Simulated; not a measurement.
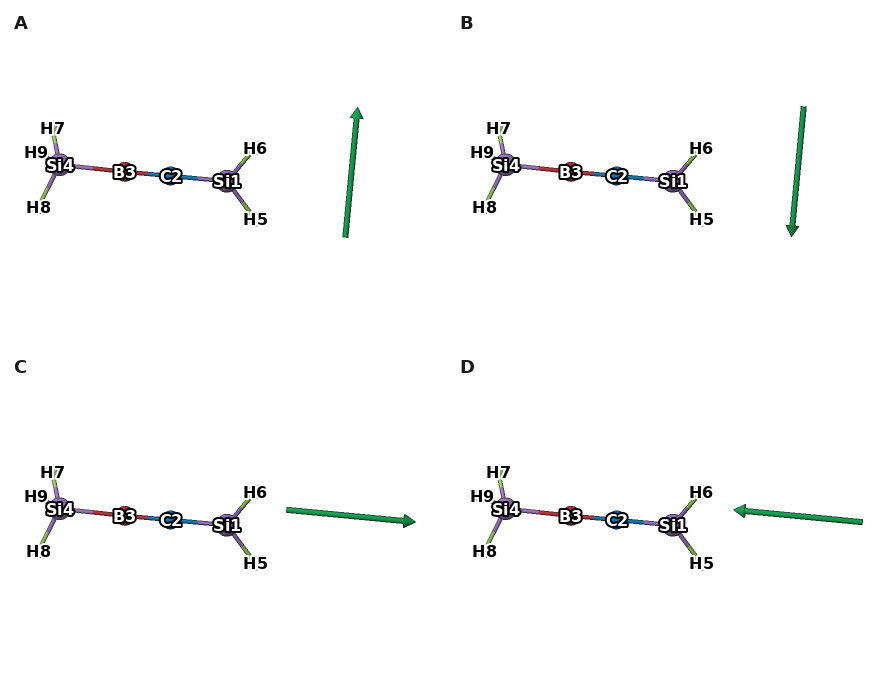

The same molecule four times, each with an arrow. The computed structure is the end point of a PBE-D4/def2-SVP optimisation. No frequency run is at hand to confirm it as a minimum. Level of theory: RKS PBE-D4/def2-SVP.

Which arrow points along the dipole moment, from the negative to the positive end?

Answer. C. The dipole moment is 1.93 D; it points from the side of H7, H8, H9 to the side of H5, H6 (the outermost atoms at the two ends).

Run time: the run behind this (9 atoms in its input) took 9.5 s of wall time on 2 threads of Arm Neoverse V2. The host was shared, and the program was a development build.
